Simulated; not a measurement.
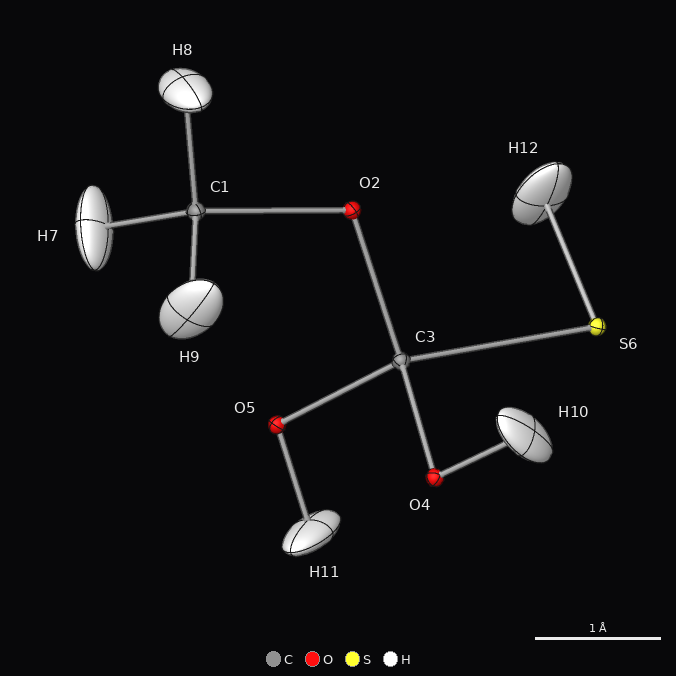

Displacement ellipsoids at the 50 % level, from the internal vibrations of the free molecule (harmonic, no overall translation or rotation; no half-axis is drawn under 0.075 Å). Vibrations computed with RKS PBE0-D4/def2-TZVP. Temperature: 0 K (zero-point motion alone).

Which atom has the largest mean-square displacement?

H12, with U_eq = 0.0316 Å².

Does H11 move more along its bond or across it?

Across it: the root-mean-square amplitude is 0.076 Å along the bond and up to 0.247 Å across, since bending and torsion are softer than stretching.

Give the displacement parameters, one line for each set of equivalent atoms.

| atom | U_eq (Å²) | rms amplitudes (Å) |
| --- | --- | --- |
| C1 | 0.0024 | 0.040, 0.047, 0.059 |
| O2 | 0.0018 | 0.034, 0.036, 0.054 |
| C3 | 0.0015 | 0.036, 0.039, 0.040 |
| O4 | 0.0017 | 0.033, 0.040, 0.049 |
| O5 | 0.0016 | 0.033, 0.040, 0.047 |
| S6 | 0.00065 | 0.022, 0.024, 0.030 |
| H7 | 0.0271 | 0.083, 0.143, 0.232 |
| H8 | 0.0230 | 0.083, 0.128, 0.214 |
| H9 | 0.0289 | 0.083, 0.143, 0.244 |
| H10 | 0.0219 | 0.072, 0.128, 0.210 |
| H11 | 0.0275 | 0.075, 0.125, 0.247 |
| H12 | 0.0316 | 0.080, 0.149, 0.258 |

Timing: the PBE0-D4/def2-TZVP vibrational analysis behind this (12 atoms in its input) needed 5.1 min on 4 threads of Intel Xeon at 2.8 GHz. Command: `dft run in.yaml --threads 4 --pin off --events-out ev --progress --plain --max-ram 10444MiB`. The host was shared with other jobs. The program was a development build.
